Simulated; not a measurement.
Si2H8O: molecular dynamics (part 1 of 4)

- system: Si2H8O
- method: RKS PBE0/6-31G*

It belongs to a series of runs on one base structure; here: dynamics from the highest image of the converged band.

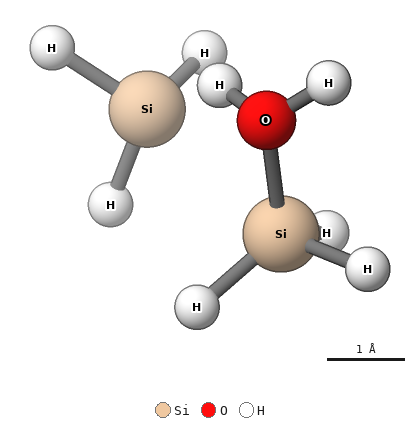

Figure 1. The structure as given in the input (ball-and-stick view, seen at a tilt). Bond lengths as drawn: H–O 0.98 to 1.07 Å, H–Si 1.48 to 1.50 Å and O–Si 1.88 Å.

**Input**
```yaml
crystal:
  periodic: [false, false, false]
  atoms:
    - { symbol: Si, position_ang: [0.067206, -0.020482, 0.003491] }
    - { symbol: O, position_ang: [-0.189771, 0.175865, 1.850586] }
    - { symbol: H, position_ang: [-1.115254, 0.176847, 2.16555] }
    - { symbol: H, position_ang: [1.362839, 0.554558, -0.415318] }
    - { symbol: H, position_ang: [-0.96695, 1.044556, -0.220646] }
    - { symbol: H, position_ang: [-0.432179, -1.15316, -0.821892] }
    - { symbol: Si, position_ang: [1.442797, -2.242079, 1.048863] }
    - { symbol: H, position_ang: [0.593793, -3.475146, 0.932444] }
    - { symbol: H, position_ang: [2.2626, -2.22343, -0.207482] }
    - { symbol: H, position_ang: [2.428452, -2.538405, 2.143388] }
    - { symbol: H, position_ang: [0.334067, -0.748026, 2.002615] }
basis:
  gaussian: { orbitals: "6-31G*" }
hamiltonian:
  xc: pbe0
md:
  timestep: 0.5
  n_steps: 200
  ensemble: nve
  temperature: 300.0
  initial_velocities: maxwell_boltzmann
  seed: 7019
```

Command:
```bash
dft run input.yaml --threads 1 --pin off --max-ram 2048MiB --backend cpu --events-out ev --progress --plain --runs-dir out
```

**The program's output**
```
Engine: dft, aarch64-unknown-linux-gnu
Functional definition: PBE0
  parameter a = 0.25
  parameter kappa = 0.804
  parameter beta = 0.06672455060314922
  exchange = (1 - a)*pbe_x(kappa = kappa, mu = beta*pi^2/3) + a*exact_x
  correlation = pbe_c(beta = beta)
759 factors; integrals over basis functions are off by at most 5.5e-4 eV
mean field evaluation 1: about -17917.8519 eV, gradient 3.4e1 eV
mean field evaluation 2: about -17916.1458 eV, gradient 4.8e1 eV
mean field evaluation 4: about -17920.0093 eV, gradient 8.4e-1 eV
mean field evaluation 8: about -17920.0269 eV, gradient 1.1e-2 eV
mean field -17920.02692040 eV, -658.5488426942 hartree, gradient 8.6e-5 eV, S^2 0.000000; 0 other end points of the search recorded, 0 dependent functions left out
the calculation of the forces begins
reference -17920.02694964 eV, -658.5488437689 hartree; 22, 22 occupied and 47, 47 virtual orbitals, 759 factors
md step     0: t =     0.00 fs  T =   300.0 K  F+E_penalty+E_count = -17920.02692040 eV  E_kin = 0.349002 eV  conserved = -17919.67791840 eV  (23 SCF iters)
these checks for a lower state are left out or cut short: starts, cluster_reference, orbital_swaps, neighbouring_geometries, increment
759 factors; integrals over basis functions are off by at most 5.6e-4 eV
mean field evaluation 16: about -17920.0047 eV, gradient 2.5e-3 eV
mean field -17920.01981203 eV, -658.5485814665 hartree, gradient 8.0e-5 eV, S^2 0.000000; 0 other end points of the search recorded, 0 dependent functions left out
the calculation of the forces begins
reference -17920.01984132 eV, -658.5485825426 hartree; 22, 22 occupied and 47, 47 virtual orbitals, 759 factors
md step     1: t =     0.50 fs  T =   294.1 K  F+E_penalty+E_count = -17920.01981203 eV  E_kin = 0.342083 eV  conserved = -17919.67772865 eV  (25 SCF iters)
[... from here on the SCF iterations and repeated set-up lines of each step are left out, up to the last step ...]
md step     2: t =     1.00 fs  T =   278.1 K  F+E_penalty+E_count = -17920.00086635 eV  E_kin = 0.323487 eV  conserved = -17919.67737938 eV  (24 SCF iters)
md step     3: t =     1.50 fs  T =   256.5 K  F+E_penalty+E_count = -17919.97536191 eV  E_kin = 0.298361 eV  conserved = -17919.67700045 eV  (25 SCF iters)
md step     4: t =     2.00 fs  T =   234.2 K  F+E_penalty+E_count = -17919.94917343 eV  E_kin = 0.272481 eV  conserved = -17919.67669271 eV  (23 SCF iters)
md step     5: t =     2.50 fs  T =   215.4 K  F+E_penalty+E_count = -17919.92713650 eV  E_kin = 0.250620 eV  conserved = -17919.67651697 eV  (23 SCF iters)
md step     6: t =     3.00 fs  T =   202.5 K  F+E_penalty+E_count = -17919.91203282 eV  E_kin = 0.235536 eV  conserved = -17919.67649716 eV  (24 SCF iters)
md step     7: t =     3.50 fs  T =   195.6 K  F+E_penalty+E_count = -17919.90418741 eV  E_kin = 0.227565 eV  conserved = -17919.67662269 eV  (23 SCF iters)
md step     8: t =     4.00 fs  T =   193.2 K  F+E_penalty+E_count = -17919.90165730 eV  E_kin = 0.224813 eV  conserved = -17919.67684430 eV  (23 SCF iters)
md step     9: t =     4.50 fs  T =   192.5 K  F+E_penalty+E_count = -17919.90104998 eV  E_kin = 0.223976 eV  conserved = -17919.67707415 eV  (25 SCF iters)
md step    10: t =     5.00 fs  T =   190.6 K  F+E_penalty+E_count = -17919.89894333 eV  E_kin = 0.221742 eV  conserved = -17919.67720157 eV  (24 SCF iters)
md step    11: t =     5.50 fs  T =   186.0 K  F+E_penalty+E_count = -17919.89358103 eV  E_kin = 0.216434 eV  conserved = -17919.67714677 eV  (25 SCF iters)
md step    12: t =     6.00 fs  T =   179.7 K  F+E_penalty+E_count = -17919.88600077 eV  E_kin = 0.209064 eV  conserved = -17919.67693648 eV  (25 SCF iters)
md step    13: t =     6.50 fs  T =   174.3 K  F+E_penalty+E_count = -17919.87951838 eV  E_kin = 0.202789 eV  conserved = -17919.67672987 eV  (23 SCF iters)
md step    14: t =     7.00 fs  T =   172.4 K  F+E_penalty+E_count = -17919.87728383 eV  E_kin = 0.200559 eV  conserved = -17919.67672469 eV  (22 SCF iters)
md step    15: t =     7.50 fs  T =   174.0 K  F+E_penalty+E_count = -17919.87936738 eV  E_kin = 0.202382 eV  conserved = -17919.67698531 eV  (22 SCF iters)
md step    16: t =     8.00 fs  T =   175.8 K  F+E_penalty+E_count = -17919.88183997 eV  E_kin = 0.204472 eV  conserved = -17919.67736843 eV  (24 SCF iters)
md step    17: t =     8.50 fs  T =   173.0 K  F+E_penalty+E_count = -17919.87889040 eV  E_kin = 0.201254 eV  conserved = -17919.67763606 eV  (24 SCF iters)
md step    18: t =     9.00 fs  T =   162.2 K  F+E_penalty+E_count = -17919.86637987 eV  E_kin = 0.188748 eV  conserved = -17919.67763186 eV  (25 SCF iters)
md step    19: t =     9.50 fs  T =   143.5 K  F+E_penalty+E_count = -17919.84426729 eV  E_kin = 0.166910 eV  conserved = -17919.67735764 eV  (23 SCF iters)
md step    20: t =    10.00 fs  T =   120.1 K  F+E_penalty+E_count = -17919.81668313 eV  E_kin = 0.139751 eV  conserved = -17919.67693257 eV  (25 SCF iters)
md step    21: t =    10.50 fs  T =    97.7 K  F+E_penalty+E_count = -17919.79017020 eV  E_kin = 0.113659 eV  conserved = -17919.67651121 eV  (23 SCF iters)
md step    22: t =    11.00 fs  T =    81.7 K  F+E_penalty+E_count = -17919.77129333 eV  E_kin = 0.095070 eV  conserved = -17919.67622309 eV  (23 SCF iters)
md step    23: t =    11.50 fs  T =    76.0 K  F+E_penalty+E_count = -17919.76457347 eV  E_kin = 0.088427 eV  conserved = -17919.67614622 eV  (21 SCF iters)
md step    24: t =    12.00 fs  T =    81.6 K  F+E_penalty+E_count = -17919.77122385 eV  E_kin = 0.094925 eV  conserved = -17919.67629879 eV  (21 SCF iters)
md step    25: t =    12.50 fs  T =    96.4 K  F+E_penalty+E_count = -17919.78884222 eV  E_kin = 0.112201 eV  conserved = -17919.67664148 eV  (22 SCF iters)
md step    26: t =    13.00 fs  T =   116.0 K  F+E_penalty+E_count = -17919.81204206 eV  E_kin = 0.134959 eV  conserved = -17919.67708314 eV  (24 SCF iters)
md step    27: t =    13.50 fs  T =   134.5 K  F+E_penalty+E_count = -17919.83392121 eV  E_kin = 0.156429 eV  conserved = -17919.67749207 eV  (24 SCF iters)
md step    28: t =    14.00 fs  T =   146.5 K  F+E_penalty+E_count = -17919.84815492 eV  E_kin = 0.170430 eV  conserved = -17919.67772462 eV  (24 SCF iters)
md step    29: t =    14.50 fs  T =   149.2 K  F+E_penalty+E_count = -17919.85123550 eV  E_kin = 0.173558 eV  conserved = -17919.67767776 eV  (24 SCF iters)
md step    30: t =    15.00 fs  T =   143.2 K  F+E_penalty+E_count = -17919.84398497 eV  E_kin = 0.166620 eV  conserved = -17919.67736537 eV  (24 SCF iters)
md step    31: t =    15.50 fs  T =   132.6 K  F+E_penalty+E_count = -17919.83123888 eV  E_kin = 0.154286 eV  conserved = -17919.67695274 eV  (23 SCF iters)
md step    32: t =    16.00 fs  T =   122.6 K  F+E_penalty+E_count = -17919.81928456 eV  E_kin = 0.142608 eV  conserved = -17919.67667695 eV  (23 SCF iters)
md step    33: t =    16.50 fs  T =   116.6 K  F+E_penalty+E_count = -17919.81231496 eV  E_kin = 0.135641 eV  conserved = -17919.67667434 eV  (23 SCF iters)
md step    34: t =    17.00 fs  T =   114.8 K  F+E_penalty+E_count = -17919.81040125 eV  E_kin = 0.133525 eV  conserved = -17919.67687653 eV  (23 SCF iters)
md step    35: t =    17.50 fs  T =   114.7 K  F+E_penalty+E_count = -17919.81046862 eV  E_kin = 0.133381 eV  conserved = -17919.67708738 eV  (25 SCF iters)
md step    36: t =    18.00 fs  T =   113.5 K  F+E_penalty+E_count = -17919.80919202 eV  E_kin = 0.132041 eV  conserved = -17919.67715079 eV  (25 SCF iters)
md step    37: t =    18.50 fs  T =   110.3 K  F+E_penalty+E_count = -17919.80539894 eV  E_kin = 0.128358 eV  conserved = -17919.67704051 eV  (25 SCF iters)
md step    38: t =    19.00 fs  T =   106.4 K  F+E_penalty+E_count = -17919.80058124 eV  E_kin = 0.123748 eV  conserved = -17919.67683300 eV  (25 SCF iters)
md step    39: t =    19.50 fs  T =   104.2 K  F+E_penalty+E_count = -17919.79781396 eV  E_kin = 0.121180 eV  conserved = -17919.67663365 eV  (24 SCF iters)
md step    40: t =    20.00 fs  T =   106.3 K  F+E_penalty+E_count = -17919.80013593 eV  E_kin = 0.123609 eV  conserved = -17919.67652664 eV  (23 SCF iters)
md step    41: t =    20.50 fs  T =   114.0 K  F+E_penalty+E_count = -17919.80920601 eV  E_kin = 0.132650 eV  conserved = -17919.67655591 eV  (23 SCF iters)
md step    42: t =    21.00 fs  T =   127.1 K  F+E_penalty+E_count = -17919.82456494 eV  E_kin = 0.147837 eV  conserved = -17919.67672755 eV  (22 SCF iters)
md step    43: t =    21.50 fs  T =   143.1 K  F+E_penalty+E_count = -17919.84352096 eV  E_kin = 0.166508 eV  conserved = -17919.67701309 eV  (24 SCF iters)
md step    44: t =    22.00 fs  T =   158.4 K  F+E_penalty+E_count = -17919.86162050 eV  E_kin = 0.184272 eV  conserved = -17919.67734853 eV  (24 SCF iters)
md step    45: t =    22.50 fs  T =   168.5 K  F+E_penalty+E_count = -17919.87370394 eV  E_kin = 0.196070 eV  conserved = -17919.67763401 eV  (24 SCF iters)
md step    46: t =    23.00 fs  T =   170.0 K  F+E_penalty+E_count = -17919.87551572 eV  E_kin = 0.197768 eV  conserved = -17919.67774739 eV  (25 SCF iters)
md step    47: t =    23.50 fs  T =   161.6 K  F+E_penalty+E_count = -17919.86559134 eV  E_kin = 0.187998 eV  conserved = -17919.67759286 eV  (24 SCF iters)
md step    48: t =    24.00 fs  T =   145.7 K  F+E_penalty+E_count = -17919.84664739 eV  E_kin = 0.169471 eV  conserved = -17919.67717666 eV  (26 SCF iters)
md step    49: t =    24.50 fs  T =   127.8 K  F+E_penalty+E_count = -17919.82533789 eV  E_kin = 0.148678 eV  conserved = -17919.67665959 eV  (23 SCF iters)
md step    50: t =    25.00 fs  T =   114.7 K  F+E_penalty+E_count = -17919.80971738 eV  E_kin = 0.133421 eV  conserved = -17919.67629622 eV  (23 SCF iters)
md step    51: t =    25.50 fs  T =   111.0 K  F+E_penalty+E_count = -17919.80541358 eV  E_kin = 0.129153 eV  conserved = -17919.67626084 eV  (23 SCF iters)
md step    52: t =    26.00 fs  T =   117.4 K  F+E_penalty+E_count = -17919.81304415 eV  E_kin = 0.136530 eV  conserved = -17919.67651432 eV  (23 SCF iters)
md step    53: t =    26.50 fs  T =   130.6 K  F+E_penalty+E_count = -17919.82876658 eV  E_kin = 0.151911 eV  conserved = -17919.67685530 eV  (24 SCF iters)
md step    54: t =    27.00 fs  T =   146.3 K  F+E_penalty+E_count = -17919.84725899 eV  E_kin = 0.170171 eV  conserved = -17919.67708822 eV  (25 SCF iters)
md step    55: t =    27.50 fs  T =   161.2 K  F+E_penalty+E_count = -17919.86471716 eV  E_kin = 0.187582 eV  conserved = -17919.67713514 eV  (25 SCF iters)
md step    56: t =    28.00 fs  T =   174.6 K  F+E_penalty+E_count = -17919.88016254 eV  E_kin = 0.203136 eV  conserved = -17919.67702676 eV  (25 SCF iters)
md step    57: t =    28.50 fs  T =   187.6 K  F+E_penalty+E_count = -17919.89507617 eV  E_kin = 0.218238 eV  conserved = -17919.67683850 eV  (24 SCF iters)
md step    58: t =    29.00 fs  T =   202.5 K  F+E_penalty+E_count = -17919.91226984 eV  E_kin = 0.235630 eV  conserved = -17919.67663965 eV  (25 SCF iters)
md step    59: t =    29.50 fs  T =   222.0 K  F+E_penalty+E_count = -17919.93477779 eV  E_kin = 0.258301 eV  conserved = -17919.67647685 eV  (24 SCF iters)
md step    60: t =    30.00 fs  T =   248.2 K  F+E_penalty+E_count = -17919.96508326 eV  E_kin = 0.288707 eV  conserved = -17919.67637580 eV  (23 SCF iters)
md step    61: t =    30.50 fs  T =   282.3 K  F+E_penalty+E_count = -17920.00470581 eV  E_kin = 0.328362 eV  conserved = -17919.67634426 eV  (24 SCF iters)
md step    62: t =    31.00 fs  T =   324.7 K  F+E_penalty+E_count = -17920.05412484 eV  E_kin = 0.377755 eV  conserved = -17919.67637011 eV  (24 SCF iters)
md step    63: t =    31.50 fs  T =   375.3 K  F+E_penalty+E_count = -17920.11306650 eV  E_kin = 0.436649 eV  conserved = -17919.67641775 eV  (25 SCF iters)
md step    64: t =    32.00 fs  T =   433.9 K  F+E_penalty+E_count = -17920.18116967 eV  E_kin = 0.504729 eV  conserved = -17919.67644031 eV  (24 SCF iters)
md step    65: t =    32.50 fs  T =   500.6 K  F+E_penalty+E_count = -17920.25880760 eV  E_kin = 0.582386 eV  conserved = -17919.67642201 eV  (24 SCF iters)
md step    66: t =    33.00 fs  T =   576.7 K  F+E_penalty+E_count = -17920.34736016 eV  E_kin = 0.670906 eV  conserved = -17919.67645366 eV  (24 SCF iters)
md step    67: t =    33.50 fs  T =   662.8 K  F+E_penalty+E_count = -17920.44781718 eV  E_kin = 0.771036 eV  conserved = -17919.67678125 eV  (24 SCF iters)
md step    68: t =    34.00 fs  T =   755.9 K  F+E_penalty+E_count = -17920.55711280 eV  E_kin = 0.879393 eV  conserved = -17919.67771933 eV  (25 SCF iters)
md step    69: t =    34.50 fs  T =   846.0 K  F+E_penalty+E_count = -17920.66361826 eV  E_kin = 0.984220 eV  conserved = -17919.67939795 eV  (24 SCF iters)
md step    70: t =    35.00 fs  T =   914.7 K  F+E_penalty+E_count = -17920.74559075 eV  E_kin = 1.064113 eV  conserved = -17919.68147802 eV  (24 SCF iters)
md step    71: t =    35.50 fs  T =   940.0 K  F+E_penalty+E_count = -17920.77659075 eV  E_kin = 1.093495 eV  conserved = -17919.68309568 eV  (24 SCF iters)
md step    72: t =    36.00 fs  T =   907.3 K  F+E_penalty+E_count = -17920.73856004 eV  E_kin = 1.055448 eV  conserved = -17919.68311211 eV  (24 SCF iters)
md step    73: t =    36.50 fs  T =   823.1 K  F+E_penalty+E_count = -17920.63832039 eV  E_kin = 0.957556 eV  conserved = -17919.68076401 eV  (24 SCF iters)
md step    74: t =    37.00 fs  T =   722.7 K  F+E_penalty+E_count = -17920.51739048 eV  E_kin = 0.840781 eV  conserved = -17919.67660933 eV  (23 SCF iters)
md step    75: t =    37.50 fs  T =   660.9 K  F+E_penalty+E_count = -17920.44177075 eV  E_kin = 0.768853 eV  conserved = -17919.67291817 eV  (24 SCF iters)
md step    76: t =    38.00 fs  T =   683.9 K  F+E_penalty+E_count = -17920.46787329 eV  E_kin = 0.795613 eV  conserved = -17919.67226062 eV  (24 SCF iters)
md step    77: t =    38.50 fs  T =   800.0 K  F+E_penalty+E_count = -17920.60576537 eV  E_kin = 0.930698 eV  conserved = -17919.67506777 eV  (23 SCF iters)
md step    78: t =    39.00 fs  T =   974.5 K  F+E_penalty+E_count = -17920.81293790 eV  E_kin = 1.133683 eV  conserved = -17919.67925507 eV  (24 SCF iters)
md step    79: t =    39.50 fs  T =  1153.0 K  F+E_penalty+E_count = -17921.02371579 eV  E_kin = 1.341303 eV  conserved = -17919.68241315 eV  (23 SCF iters)
md step    80: t =    40.00 fs  T =  1290.5 K  F+E_penalty+E_count = -17921.18490152 eV  E_kin = 1.501312 eV  conserved = -17919.68358915 eV  (23 SCF iters)
md step    81: t =    40.50 fs  T =  1365.8 K  F+E_penalty+E_count = -17921.27197781 eV  E_kin = 1.588838 eV  conserved = -17919.68314001 eV  (24 SCF iters)
md step    82: t =    41.00 fs  T =  1378.9 K  F+E_penalty+E_count = -17921.28589146 eV  E_kin = 1.604077 eV  conserved = -17919.68181480 eV  (24 SCF iters)
md step    83: t =    41.50 fs  T =  1343.2 K  F+E_penalty+E_count = -17921.24276541 eV  E_kin = 1.562572 eV  conserved = -17919.68019308 eV  (24 SCF iters)
md step    84: t =    42.00 fs  T =  1277.6 K  F+E_penalty+E_count = -17921.16497020 eV  E_kin = 1.486323 eV  conserved = -17919.67864723 eV  (23 SCF iters)
md step    85: t =    42.50 fs  T =  1201.3 K  F+E_penalty+E_count = -17921.07491764 eV  E_kin = 1.397473 eV  conserved = -17919.67744454 eV  (24 SCF iters)
md step    86: t =    43.00 fs  T =  1129.3 K  F+E_penalty+E_count = -17920.99052585 eV  E_kin = 1.313775 eV  conserved = -17919.67675110 eV  (24 SCF iters)
md step    87: t =    43.50 fs  T =  1070.9 K  F+E_penalty+E_count = -17920.92241884 eV  E_kin = 1.245872 eV  conserved = -17919.67654710 eV  (24 SCF iters)
md step    88: t =    44.00 fs  T =  1029.3 K  F+E_penalty+E_count = -17920.87403080 eV  E_kin = 1.197412 eV  conserved = -17919.67661874 eV  (23 SCF iters)
md step    89: t =    44.50 fs  T =  1004.0 K  F+E_penalty+E_count = -17920.84464435 eV  E_kin = 1.167942 eV  conserved = -17919.67670187 eV  (24 SCF iters)
md step    90: t =    45.00 fs  T =   994.2 K  F+E_penalty+E_count = -17920.83327446 eV  E_kin = 1.156629 eV  conserved = -17919.67664524 eV  (24 SCF iters)
md step    91: t =    45.50 fs  T =  1001.0 K  F+E_penalty+E_count = -17920.84098477 eV  E_kin = 1.164526 eV  conserved = -17919.67645925 eV  (24 SCF iters)
md step    92: t =    46.00 fs  T =  1026.8 K  F+E_penalty+E_count = -17920.87080440 eV  E_kin = 1.194542 eV  conserved = -17919.67626236 eV  (24 SCF iters)
md step    93: t =    46.50 fs  T =  1074.3 K  F+E_penalty+E_count = -17920.92595021 eV  E_kin = 1.249742 eV  conserved = -17919.67620815 eV  (24 SCF iters)
md step    94: t =    47.00 fs  T =  1144.1 K  F+E_penalty+E_count = -17921.00745566 eV  E_kin = 1.331016 eV  conserved = -17919.67643962 eV  (24 SCF iters)
md step    95: t =    47.50 fs  T =  1233.4 K  F+E_penalty+E_count = -17921.11196363 eV  E_kin = 1.434896 eV  conserved = -17919.67706730 eV  (24 SCF iters)
md step    96: t =    48.00 fs  T =  1334.0 K  F+E_penalty+E_count = -17921.23009598 eV  E_kin = 1.551948 eV  conserved = -17919.67814801 eV  (24 SCF iters)
md step    97: t =    48.50 fs  T =  1432.2 K  F+E_penalty+E_count = -17921.34579355 eV  E_kin = 1.666151 eV  conserved = -17919.67964220 eV  (23 SCF iters)
md step    98: t =    49.00 fs  T =  1509.4 K  F+E_penalty+E_count = -17921.43731244 eV  E_kin = 1.755981 eV  conserved = -17919.68133175 eV  (24 SCF iters)
md step    99: t =    49.50 fs  T =  1545.8 K  F+E_penalty+E_count = -17921.48104244 eV  E_kin = 1.798307 eV  conserved = -17919.68273551 eV  (24 SCF iters)
md step   100: t =    50.00 fs  T =  1526.7 K  F+E_penalty+E_count = -17921.45921135 eV  E_kin = 1.776091 eV  conserved = -17919.68312059 eV  (23 SCF iters)
md step   101: t =    50.50 fs  T =  1452.0 K  F+E_penalty+E_count = -17921.37092217 eV  E_kin = 1.689162 eV  conserved = -17919.68176014 eV  (24 SCF iters)
md step   102: t =    51.00 fs  T =  1343.9 K  F+E_penalty+E_count = -17921.24205977 eV  E_kin = 1.563467 eV  conserved = -17919.67859242 eV  (24 SCF iters)
md step   103: t =    51.50 fs  T =  1246.1 K  F+E_penalty+E_count = -17921.12452781 eV  E_kin = 1.449682 eV  conserved = -17919.67484579 eV  (24 SCF iters)
md step   104: t =    52.00 fs  T =  1206.9 K  F+E_penalty+E_count = -17921.07669501 eV  E_kin = 1.403990 eV  conserved = -17919.67270544 eV  (24 SCF iters)
md step   105: t =    52.50 fs  T =  1253.0 K  F+E_penalty+E_count = -17921.13124028 eV  E_kin = 1.457607 eV  conserved = -17919.67363293 eV  (24 SCF iters)
md step   106: t =    53.00 fs  T =  1373.1 K  F+E_penalty+E_count = -17921.27432483 eV  E_kin = 1.597392 eV  conserved = -17919.67693332 eV  (23 SCF iters)
```

The PBE0/6-31G* dynamics run behind this (11 atoms in its input) took 9.4 min of wall time on one thread of Arm Neoverse V1, with a peak memory of 0.13 GiB. The host was shared, so the time is rough. The program was a development build.
